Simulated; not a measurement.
# Sr on Pb(100): change of the work function

Wanted: Δφ(θ) for Sr/Pb(100), starting from the hollow site.

Calculated with an electronic-structure code; plane-wave DFT, PBE, built-in PAW, in the first sound run; inputs show where later runs differ.

## Step 1: The structure

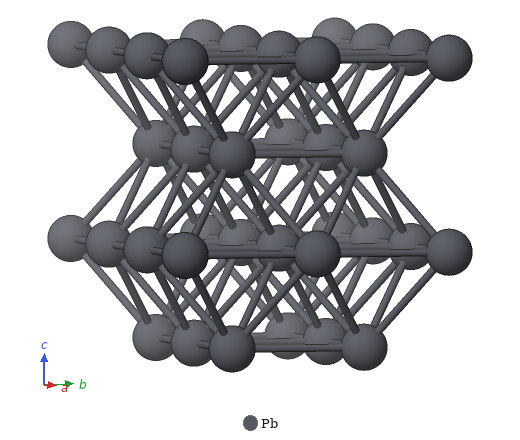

The starting structure, seen from the side, with the c axis up (lead dark grey). 3×2×1 cells are drawn. Some periodic images of atoms are drawn too.

The cell holds 4 atoms: 4 Pb. Its edges and angles: a = 3.500 Å, b = 3.500 Å, c = 25.425 Å, α = 90.0°, β = 90.0°, γ = 90.0°. Vacuum lies along c.

## Step 2: The clean slab

The bare slab comes first, as the zero from which every change is counted. The two lowest layers are held at bulk places and the upper ones relax. The dipole correction removes the false field that a one-sided slab makes across the periodic vacuum, so each face gets a flat vacuum level of its own.

The input, input.yaml:

```yaml
crystal:
  lattice:
    - [3.5001785669, 0.0, 0.0]
    - [0.0, 3.5001785669, 0.0]
    - [0.0, 0.0, 25.425]
  atoms:
    - { symbol: Pb, position: [0.5, 0.5, 0.3539823009] }
    - { symbol: Pb, position: [0.0, 0.0, 0.4513274336] }
    - { symbol: Pb, position: [0.5, 0.5, 0.5486725664] }
    - { symbol: Pb, position: [0.0, 0.0, 0.6460176991] }
kpoints:
  mp_grid: { grid: [9, 9, 1] }
hamiltonian:
  xc: pbe
scf:
  occupations: { method: fermi_dirac, width: 0.1 }
  convergence: { dr2_threshold: 1.0e-08 }
efield:
  axis: 3
  dipole_correction: true
  ramp_position: 0.97
  ramp_width: 0.06
relax:
  f_tol: 0.02
  max_steps: 60
  constraints: [{ sites: [0, 1] }]
output:
  write_potential: true
  write_density: true
  volumetric_format: npy
```

On the command line:

```bash
$ dft run input.yaml --threads 4 --pin off --max-ram 12288MiB --backend cpu --events-out ev --progress --plain --runs-dir out
```

Numbers of over 12 decimals in the logs are rounded to 6 here.

The log of the run:

```text
Engine: dft, aarch64-unknown-linux-gnu
Pseudopotentials: kind: paw
Pseudopotential: Pb, paw, valence charge 14, recommended cutoff 420 eV (normal), Pb.paw
Functional definition: PBE
  parameter kappa = 0.804
  parameter beta = 0.066725
  exchange = pbe_x(kappa = kappa, mu = beta*pi^2/3)
  correlation = pbe_c(beta = beta)
Crystal: 4 atoms, lattice volume = 311.488 Å³
Basis set: ecut = 420 eV, 6073 PW (Γ), exchange–correlation on 48×48×360 points (8 copies of the dense FFT grid, shifted against one another)
Bands: 34, of which v1, the nominal top of the filled ones, is band 28 counted from 1 (27 counted from 0)
Symmetry: 8 space group operations
k-points: 15 of 81
Non-local potential: Pb, projectors of the file, l = 0: 2, l = 1: 2, l = 2: 2, l = 3: 2
PAW form: soft (Blöchl's): semilocal exchange-correlation on the pseudo side does not see the compensation charge
PAW one-centre angular grid: Pb, 590 points (default); XC on 64 Gauss nodes
Initial density: superposition of atomic densities (neutral atoms: chi_scale 0, normalization atom), corrected by the library's trained network
Initial wavefunctions: pseudopotential atomic-orbital guess
Functional: x = pbe(κ = 0.804, μ = 0.219515), c = pbe(β = 0.066725)
SCF iter   1: F=—  HF=-47625.217844 eV  |F-HF|=—  |Δ(HF+E_count)|=         —  Δρ=1.16e-3  dr2=1.37e-2  ethr=1.77e-3  p=0.000 e·Å  D=2.40e-15 V/Å  ΔV_dip=-0.00 eV  dr2_dipole=1.68e-10  V_vac-E_F(+/−)=3.52/3.52 eV  ⟨swp⟩=7.7  Hψ=2326  notcnv=0
efield: sawtooth ramp at fractional position 0.9700 (set: `efield.ramp_position`, or a place that a band, a saddle search or an elastic batch's reference lends), width 0.0600; the density the first Hamiltonian is built on has a dipole p = 0.000 e·Å; the dipole correction subtracts the counter field D = 2.40e-15 V/Å, which shifts the + side's vacuum level by -0.00 eV against the − side's; the planar-averaged density in the ramp window peaks in size at 6.1e-6 e/Å³
preconditioner: auto → LDOS  [insulator: Δε(μ)=0.349 eV  Ē_g=15.807 eV  σ=0.100 eV  W_gap=0.58  n_scr=52 (ndim 8)  ℏωp=15.7 eV  f_vac=0.550  D(μ)=1.53/eV (n_scr^D=6)  ε∞_Penn≈2.0  β→1.0]
SCF iter   2: F=—  HF=-47625.217530 eV  |F-HF|=—  |Δ(HF+E_count)|=   3.13e-4  Δρ=4.62e-4  dr2=3.82e-3  ethr=2.44e-5  p=-0.000 e·Å  D=-3.52e-6 V/Å  ΔV_dip=0.00 eV  dr2_dipole=2.11e-8  V_vac-E_F(+/−)=3.75/3.75 eV  ⟨swp⟩=2.8  Hψ=1143  notcnv=0  defer=1
SCF iter   3: F=—  HF=-47625.217316 eV  |F-HF|=—  |Δ(HF+E_count)|=   2.15e-4  Δρ=2.58e-4  dr2=6.02e-4  ethr=6.82e-6  p=0.000 e·Å  D=6.08e-6 V/Å  ΔV_dip=-0.00 eV  dr2_dipole=1.83e-8  V_vac-E_F(+/−)=3.71/3.71 eV  ⟨swp⟩=2.5  Hψ=925  notcnv=0  defer=1
SCF iter   4: F=—  HF=-47625.217243 eV  |F-HF|=—  |Δ(HF+E_count)|=   7.29e-5  Δρ=4.49e-5  dr2=1.53e-5  ethr=1.07e-6  p=0.000 e·Å  D=1.07e-6 V/Å  ΔV_dip=-0.00 eV  dr2_dipole=1.39e-10  V_vac-E_F(+/−)=3.72/3.72 eV  ⟨swp⟩=2.0  Hψ=855  notcnv=0  defer=1
SCF iter   5: F=—  HF=-47625.217227 eV  |F-HF|=—  |Δ(HF+E_count)|=   1.57e-5  Δρ=1.42e-5  dr2=1.09e-6  ethr=2.73e-8  p=0.000 e·Å  D=4.14e-7 V/Å  ΔV_dip=-0.00 eV  dr2_dipole=4.66e-13  V_vac-E_F(+/−)=3.72/3.72 eV  ⟨swp⟩=2.8  Hψ=960  notcnv=0  defer=1
SCF iter   6: F=—  HF=-47625.217251 eV  |F-HF|=—  |Δ(HF+E_count)|=   2.42e-5  Δρ=3.29e-6  dr2=7.17e-8  ethr=1.95e-9  p=-0.000 e·Å  D=-6.10e-8 V/Å  ΔV_dip=0.00 eV  dr2_dipole=4.22e-12  V_vac-E_F(+/−)=3.73/3.73 eV  ⟨swp⟩=2.8  Hψ=1020  notcnv=0  defer=1
SCF iter   7: F=-47625.217251 eV  HF=-47625.217251 eV  |F-HF|=5.89e-10  |Δ(HF+E_count)|=   3.09e-8  Δρ=1.19e-6  dr2=7.64e-9  ethr=1.79e-11  p=-0.000 e·Å  D=-4.91e-8 V/Å  ΔV_dip=0.00 eV  dr2_dipole=1.58e-12  V_vac-E_F(+/−)=3.73/3.73 eV  ⟨swp⟩=10.1  Hψ=3750  notcnv=0
SCF 1 converged in 7 iterations: F = -47625.217251 eV  dr2 = 7.64e-9
  greatest PAW one-centre occupation: 0.978 electrons in one spin orbital (limit 2), on the Pb atom at site 3 (counted from 0), in its partial waves of l = 2
relax step   1: F+E_penalty+E_count = -47625.21725127 eV  Δ(F+E_penalty+E_count) = +0.000e0 eV  max|allowed force component| = 4.716e-1 eV/Å  Δτ_max = 0.0000 Å  (7 SCF iters, accepted)
Initial density: handed on by an earlier stage of this run
Initial wavefunctions: those handed on with the density
iter 1 solved again at ethr=6.26e-5 eV; its pass at ethr=3.10e-3 eV (dr2=3.51e-2 eV) is discarded
SCF iter   1: F=—  HF=-47625.261358 eV  |F-HF|=—  |Δ(HF+E_count)|=         —  Δρ=1.49e-3  dr2=3.58e-2  ethr=6.26e-5  p=0.000 e·Å  D=6.95e-8 V/Å  ΔV_dip=-0.00 eV  dr2_dipole=8.76e-3  V_vac-E_F(+/−)=3.73/3.73 eV  ⟨swp⟩=1.1  Hψ=2315  notcnv=0  defer=1
efield: sawtooth ramp at fractional position 0.9700 (set: `efield.ramp_position`, or a place that a band, a saddle search or an elastic batch's reference lends), width 0.0600; the density the first Hamiltonian is built on has a dipole p = 0.000 e·Å; the dipole correction subtracts the counter field D = 6.95e-8 V/Å, which shifts the + side's vacuum level by -0.00 eV against the − side's; the planar-averaged density in the ramp window peaks in size at 8.0e-7 e/Å³
preconditioner: auto → LDOS  [insulator: Δε(μ)=0.335 eV  Ē_g=15.803 eV  σ=0.100 eV  W_gap=0.66  n_scr=52 (ndim 8)  ℏωp=15.7 eV  f_vac=0.546  D(μ)=1.60/eV (n_scr^D=6)  ε∞_Penn≈2.0  β→1.0]
SCF iter   2: F=—  HF=-47625.259389 eV  |F-HF|=—  |Δ(HF+E_count)|=   1.97e-3  Δρ=4.41e-4  dr2=4.23e-3  ethr=6.26e-5  p=-0.003 e·Å  D=-1.84e-3 V/Å  ΔV_dip=0.05 eV  dr2_dipole=2.98e-4  V_vac-E_F(+/−)=3.79/3.74 eV  ⟨swp⟩=1.7  Hψ=542  notcnv=0  defer=1
SCF iter   3: F=—  HF=-47625.259010 eV  |F-HF|=—  |Δ(HF+E_count)|=   3.79e-4  Δρ=1.75e-4  dr2=4.43e-4  ethr=7.55e-6  p=-0.001 e·Å  D=-4.76e-4 V/Å  ΔV_dip=0.01 eV  dr2_dipole=5.66e-7  V_vac-E_F(+/−)=3.73/3.72 eV  ⟨swp⟩=2.7  Hψ=889  notcnv=0  defer=1
SCF iter   4: F=—  HF=-47625.258974 eV  |F-HF|=—  |Δ(HF+E_count)|=   3.61e-5  Δρ=4.84e-5  dr2=1.75e-5  ethr=7.91e-7  p=-0.001 e·Å  D=-3.87e-4 V/Å  ΔV_dip=0.01 eV  dr2_dipole=2.93e-6  V_vac-E_F(+/−)=3.73/3.72 eV  ⟨swp⟩=2.7  Hψ=932  notcnv=0  defer=1
SCF iter   5: F=—  HF=-47625.258947 eV  |F-HF|=—  |Δ(HF+E_count)|=   2.70e-5  Δρ=1.01e-5  dr2=4.41e-7  ethr=3.12e-8  p=-0.001 e·Å  D=-3.77e-4 V/Å  ΔV_dip=0.01 eV  dr2_dipole=7.09e-8  V_vac-E_F(+/−)=3.73/3.72 eV  ⟨swp⟩=2.1  Hψ=890  notcnv=0  defer=1
SCF iter   6: F=—  HF=-47625.258976 eV  |F-HF|=—  |Δ(HF+E_count)|=   2.89e-5  Δρ=3.16e-6  dr2=1.54e-7  ethr=7.87e-10  p=-0.001 e·Å  D=-3.77e-4 V/Å  ΔV_dip=0.01 eV  dr2_dipole=5.79e-8  V_vac-E_F(+/−)=3.73/3.72 eV  ⟨swp⟩=2.1  Hψ=939  notcnv=0  defer=1
SCF iter   7: F=-47625.258976 eV  HF=-47625.258976 eV  |F-HF|=6.91e-10  |Δ(HF+E_count)|=  5.82e-11  Δρ=7.46e-7  dr2=3.75e-9  ethr=1.79e-11  p=-0.001 e·Å  D=-3.70e-4 V/Å  ΔV_dip=0.01 eV  dr2_dipole=5.44e-10  V_vac-E_F(+/−)=3.73/3.72 eV  ⟨swp⟩=8.4  Hψ=3864  notcnv=0
SCF 2 converged in 7 iterations: F = -47625.258976 eV  dr2 = 3.75e-9
  greatest PAW one-centre occupation: 0.978 electrons in one spin orbital (limit 2), on the Pb atom at site 0 (counted from 0), in its partial waves of l = 2
relax step   2: F+E_penalty+E_count = -47625.25897594 eV  Δ(F+E_penalty+E_count) = -4.172e-2 eV  max|allowed force component| = 8.561e-2 eV/Å  Δτ_max = 0.1942 Å  (7 SCF iters, accepted)
SCF iter   1: F=—  HF=-47625.260695 eV  |F-HF|=—  |Δ(HF+E_count)|=         —  Δρ=3.23e-4  dr2=1.58e-3  ethr=2.73e-5  p=-0.001 e·Å  D=-3.70e-4 V/Å  ΔV_dip=0.01 eV  dr2_dipole=3.63e-4  V_vac-E_F(+/−)=3.74/3.73 eV  ⟨swp⟩=4.3  Hψ=1427  notcnv=0  defer=1
efield: sawtooth ramp at fractional position 0.9700 (set: `efield.ramp_position`, or a place that a band, a saddle search or an elastic batch's reference lends), width 0.0600; the density the first Hamiltonian is built on has a dipole p = -0.001 e·Å; the dipole correction subtracts the counter field D = -3.70e-4 V/Å, which shifts the + side's vacuum level by +0.01 eV against the − side's; the planar-averaged density in the ramp window peaks in size at 7.8e-7 e/Å³
preconditioner: auto → LDOS  [insulator: Δε(μ)=0.300 eV  Ē_g=15.802 eV  σ=0.100 eV  W_gap=0.63  n_scr=52 (ndim 8)  ℏωp=15.7 eV  f_vac=0.546  D(μ)=1.65/eV (n_scr^D=6)  ε∞_Penn≈2.0  β→1.0]
SCF iter   2: F=—  HF=-47625.260606 eV  |F-HF|=—  |Δ(HF+E_count)|=   8.89e-5  Δρ=9.19e-5  dr2=1.99e-4  ethr=2.82e-6  p=-0.001 e·Å  D=-8.08e-4 V/Å  ΔV_dip=0.02 eV  dr2_dipole=4.31e-9  V_vac-E_F(+/−)=3.75/3.73 eV  ⟨swp⟩=1.1  Hψ=631  notcnv=0  defer=1
SCF iter   3: F=—  HF=-47625.260587 eV  |F-HF|=—  |Δ(HF+E_count)|=   1.91e-5  Δρ=4.06e-5  dr2=2.44e-5  ethr=3.55e-7  p=-0.001 e·Å  D=-6.15e-4 V/Å  ΔV_dip=0.02 eV  dr2_dipole=5.88e-7  V_vac-E_F(+/−)=3.74/3.72 eV  ⟨swp⟩=2.9  Hψ=962  notcnv=0  defer=1
SCF iter   4: F=—  HF=-47625.260566 eV  |F-HF|=—  |Δ(HF+E_count)|=   2.12e-5  Δρ=1.02e-5  dr2=6.17e-7  ethr=4.36e-8  p=-0.001 e·Å  D=-5.56e-4 V/Å  ΔV_dip=0.01 eV  dr2_dipole=1.02e-7  V_vac-E_F(+/−)=3.74/3.73 eV  ⟨swp⟩=2.7  Hψ=940  notcnv=0  defer=1
SCF iter   5: F=—  HF=-47625.260594 eV  |F-HF|=—  |Δ(HF+E_count)|=   2.87e-5  Δρ=2.42e-6  dr2=3.01e-8  ethr=1.10e-9  p=-0.001 e·Å  D=-5.53e-4 V/Å  ΔV_dip=0.01 eV  dr2_dipole=1.43e-9  V_vac-E_F(+/−)=3.74/3.73 eV  ⟨swp⟩=2.0  Hψ=898  notcnv=0  defer=1
SCF iter   6: F=-47625.260594 eV  HF=-47625.260594 eV  |F-HF|=8.05e-9  |Δ(HF+E_count)|=   2.77e-8  Δρ=7.36e-7  dr2=7.56e-9  ethr=1.79e-11  p=-0.001 e·Å  D=-5.52e-4 V/Å  ΔV_dip=0.01 eV  dr2_dipole=2.85e-9  V_vac-E_F(+/−)=3.74/3.73 eV  ⟨swp⟩=9.2  Hψ=3587  notcnv=0
SCF 3 converged in 6 iterations: F = -47625.260594 eV  dr2 = 7.56e-9
relax step   3: F+E_penalty+E_count = -47625.26059425 eV  Δ(F+E_penalty+E_count) = -1.618e-3 eV  max|allowed force component| = 7.828e-3 eV/Å  Δτ_max = 0.0412 Å  (6 SCF iters, accepted)
NSCF: frozen V_eff on 15 k-points
the band table was solved once a step of the walk had ended and its energy, with any forces and stress, was formed, with the checks that follow a solve (2601 applications of the Hamiltonian). They found nothing against the state; the energy, forces and stress were not computed again (output.eigenvalues in the input reference)
SCF converged after 6 iterations
Free energy (F): -47625.260594 eV
Harris-Foulkes:  -47625.260594 eV  (|F-HF|=8.05e-9)
Internal energy: -47625.203042 eV  (E = F + TS)
E sigma→0 (E₀):  -47625.231818 eV
Entropy (-TS):   -0.057552 eV (-14.388 meV/atom)
Fermi energy:    2.044991 eV
Dipole field:    D = -0.000494 V/Å  (p = -0.000851 e·Å, saw-weighted, corrected)
Work function:   Φ+ = 3.7400 eV   Φ− = 3.7274 eV
Levels:          The Fermi level and band energies are counted from a zero that moves with the ramp; work functions are not
--- Per-component energies (eV) ---
  E_band       = -649.225492
  E_kinetic    = 1152.853739
  E_local      = -40635.833998  (includes V_loc(G=0)·N_el)
  E_nonlocal   = 1398.064950
  E_hartree    = 19651.001352
  E_xc         = -881.201510
  E_vxc        = -527.329328  (∫ρ·V_xc dr)
  E_paw        = -41622.232326  (= ΣΔE_a)
  E_vpaw       = -1338.982204  (= ΣTr[D̂ρ^β])
  E_aug_tail   = 0.000194  (compensation charges beyond the density's cutoff)
  E_efield     = 0.000000  (sawtooth field / dipole correction)
  E_vefield    = 0.002469  (∫n·V_field dr)
  E_ewald      = 13312.144556
  E_smearing   = -0.057552  (= −TS)
  E_closure    = -0.000000  (closes the sum)
  Σ components = -47625.260594   (vs F -47625.260594, Δ=0.00e0)
--- Forces (eV/Å), atoms counted from 1 ---
  atom   1  Pb     0.00000000     0.00000000     0.18044349
  atom   2  Pb    -0.00000000     0.00000000    -0.19416792
  atom   3  Pb     0.00000000     0.00000000     0.00589815
  atom   4  Pb     0.00000000     0.00000000     0.00782756
  max |Σ_I F_I| component: 1.27e-6 eV/Å
--- Band table (eV; the first three rows and the last of 15) ---
  k-point 0: bands = [... 24 lower, -0.5789, 1.3368, 3.7096, 4.5166, 4.5166, 5.2547, 5.2958, 5.2958, ... 2 higher]
  k-point 1: bands = [... 24 lower, -0.4210, 1.2903, 2.9417, 3.3738, 4.6954, 4.7439, 4.8815, 5.4600, ... 2 higher]
  k-point 2: bands = [... 24 lower, -0.0748, 0.5212, 1.2290, 2.1647, 3.3430, 4.3123, 5.0555, 5.2159, ... 2 higher]
  k-point 14: bands = [... 24 lower, -0.7134, -0.3797, 0.0606, 0.1341, 1.3110, 1.8639, 2.4568, 3.1906, ... 2 higher]
--- Relaxed structure (3 steps of the walk, 3 accepted, 0 SCFs on fresh bases) ---
  F+E_penalty+E_count = -47625.26059425 eV   max|allowed force component| = 7.828e-3 eV/Å
  atoms:
    - { symbol: Pb, position: [0.5, 0.5, 0.3539823009] }
    - { symbol: Pb, position: [0.0, 0.0, 0.451327] }
    - { symbol: Pb, position: [0.5, 0.5, 0.557934] }
    - { symbol: Pb, position: [6.728979052708953e-18, 0.0, 0.650786] }
```

Run time: 9.6 s. Hardware: 4 threads of Arm Neoverse V1, shared host; peak memory 0.61 GiB.

Step by step:

```tsv
step	energy less that of the first step (eV)	largest force component (eV/Å)
1	0.0000	0.4716
2	-0.0417	0.0856
3	-0.0433	0.0078
```

The run keeps the 8 symmetry operations that it works with, so distortions that break them were not tested.

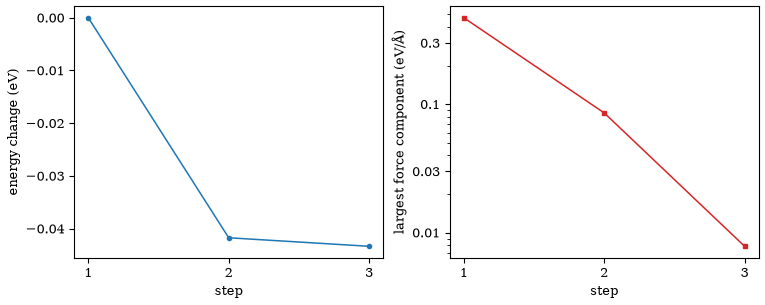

Energy and largest force along the relaxation.

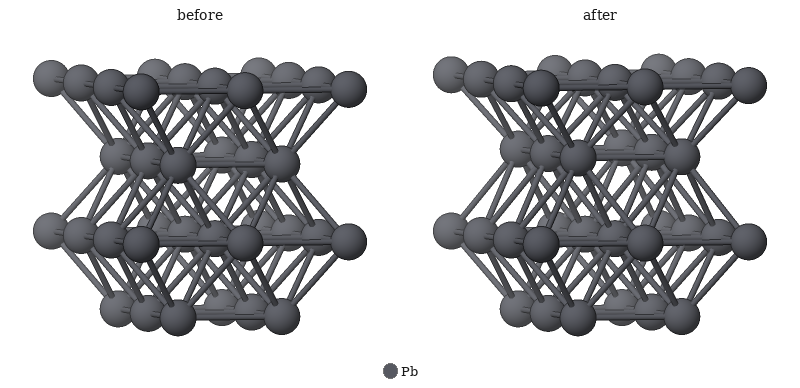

Before and after, at one scale.

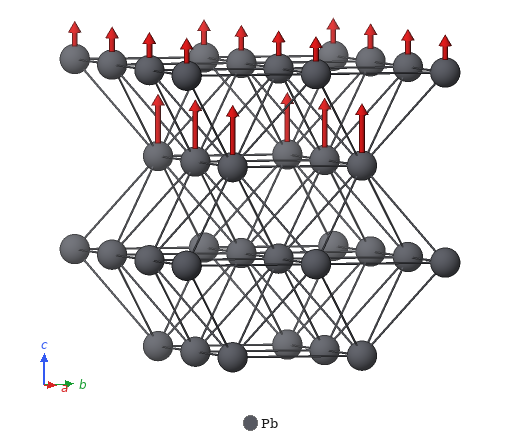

Displacements in the relaxation, exaggerated; the longest in the cell stands for 0.24 Å. 3×2×1 cells are drawn. Some periodic images of atoms are drawn too.

The atoms that moved most (Å):

```tsv
atom	dx	dy	dz	length
Pb3	0.000	0.000	0.235	0.235
Pb4	0.000	0.000	0.121	0.121
```

The relaxed structure:

```cif
data_structure
_symmetry_space_group_name_H-M 'P 1'
_symmetry_Int_Tables_number 1
_cell_length_a 3.5002
_cell_length_b 3.5002
_cell_length_c 25.4250
_cell_angle_alpha 90.000
_cell_angle_beta 90.000
_cell_angle_gamma 90.000
_cell_volume 311.49
loop_
_atom_site_label
_atom_site_type_symbol
_atom_site_fract_x
_atom_site_fract_y
_atom_site_fract_z
_atom_site_occupancy
Pb1 Pb 0.50000 0.50000 0.35398 1
Pb2 Pb 0.00000 0.00000 0.45133 1
Pb3 Pb 0.50000 0.50000 0.55793 1
Pb4 Pb 0.00000 0.00000 0.65079 1
```

This step gave:

```
energy at zero smearing   : -47625.2318 eV
work function, upper face : 3.740 eV
dipole along the normal   : -8.51e-4 e·Å
```

Running mean over 2.475 Å of the planar mean; the ramp of the sawtooth is left out. The electron's electrostatic potential energy less the Fermi level by z:

```tsv
z (Å)	electron's electrostatic potential energy less the Fermi level (eV)
4	3.73
6	3.62
8	-2.33
10	-5.58
12	-5.05
14	-5.46
16	-5.98
18	0.136
20	3.70
22	3.74
```

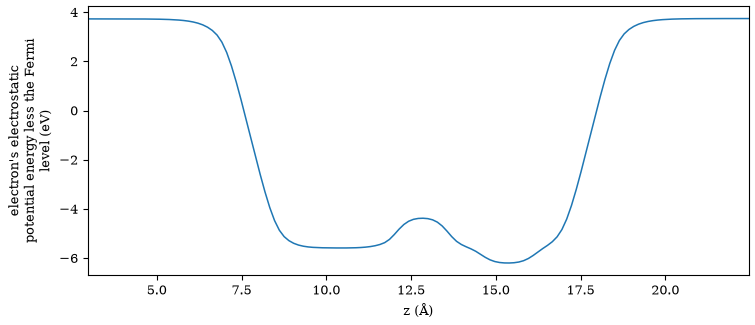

Electron's electrostatic potential energy less the Fermi level, plotted against z.

The relaxation took 3 steps and lowered the energy by 0.043 eV; the largest force on the free atoms ends at 0.0078 eV/Å.

The work function of the upper face is 3.74 eV.

[end of part 1 of 6]

[Logs are printed without paths, hosts, clocks, repeated set-up lines and the standing remarks that a program may print on its own settings, such as how far it seeks lower states.]

[Hosts, paths, dates, database ids (printed as entryN), source tags and the programs' standing remarks are cut or masked in the printed files.]

[Maps of the electrostatic potential energy from the program leave out the sawtooth potential of an applied field or a dipole correction, so their vacuum need not be flat; planar profiles and work functions include it.]
